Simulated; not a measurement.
C$_{2}$F$_{6}$O (charge −1): single-point calculation

System: C$_{2}$F$_{6}$O, charge −1, multiplicity 2.
Method: BLYP/def2-SVP, UKS.

The geometry was optimised with wB97X-V/def2-SVP.

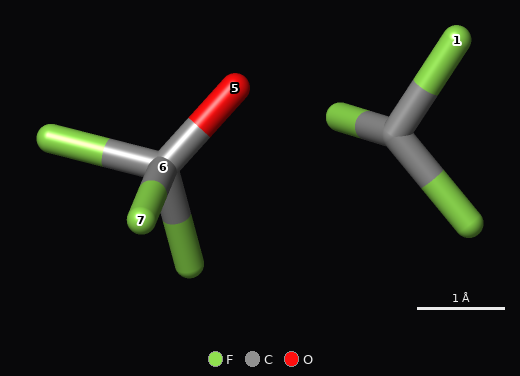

The structure as given in the input (stick view, seen at a tilt; atoms are numbered from 1 in the order of the input). Sticks are drawn by distance; a stretched bond gets none, so the picture shows separate pieces.

The input
```yaml
crystal:
  periodic: [false, false, false]
  atoms:
    - {symbol: F, position_ang: [2.207812, -0.606543, -1.119204]}
    - {symbol: C, position_ang: [0.888621, -0.773674, -1.110126]}
    - {symbol: F, position_ang: [0.344205, -0.017305, -2.051983]}
    - {symbol: F, position_ang: [0.624945, -2.061161, -1.388326]}
    - {symbol: O, position_ang: [0.502798, 0.705277, 0.786079]}
    - {symbol: C, position_ang: [-0.690499, 0.693872, 1.102097]}
    - {symbol: F, position_ang: [-0.982906, 0.289659, 2.414803]}
    - {symbol: F, position_ang: [-1.367837, 1.920384, 1.019721]}
    - {symbol: F, position_ang: [-1.527130, -0.150500, 0.346939]}
basis:
  gaussian:
    orbitals: def2-SVP
total_charge: -1
magnetization:
  spin_polarized: true
  initial_magnetization: 1
hamiltonian:
  xc: {name: BLYP}
```

Command:
```bash
dft run molecule.yaml --threads 8 --pin off --max-ram 17400MiB --events-out events.jsonl --progress --plain --runs-dir runs
```

What the program printed
```
Functional definition: BLYP
  name "BLYP"
  parameter beta = 0.0042
  parameter a = 0.04918
  parameter b = 0.132
  parameter c = 0.2533
  parameter d = 0.349
  exchange = b88_x(beta = beta)
  correlation = lyp_c(a = a, b = b, c = c, d = d)
1347 factors; their error is unknown
mean field evaluation 1: about -20398.9372 eV, gradient 4.1e1 eV
mean field evaluation 2: about -20361.5350 eV, gradient 1.0e2 eV
mean field evaluation 4: about -20404.3019 eV, gradient 7.3e0 eV
mean field evaluation 8: about -20404.4654 eV, gradient 2.5e-1 eV
mean field evaluation 16: about -20404.3739 eV, gradient 4.4e-4 eV
mean field -20404.37391381 eV, -749.8469107512 hartree, gradient 2.9e-5 eV, S^2 0.751466; 0 other end points of the search recorded, 0 dependent functions left out
reference -20404.37412581 eV, -749.8469185418 hartree; 38, 37 occupied and 88, 89 virtual orbitals, 1347 factors
Total energy: -20404.37412581 eV, -749.8469185418 hartree
```

Results in brief

```csv
quantity,value
outcome,converged
total energy,−749.846919 hartree
basis functions,126
⟨S²⟩,0.751
SCF solution under orbital rotations,stable
hardware,"8 threads of Arm Neoverse V2, 24 GiB of memory available, shared host"
wall time,1.2 s (CPU time 8 s)
peak memory,0.2 GiB
```
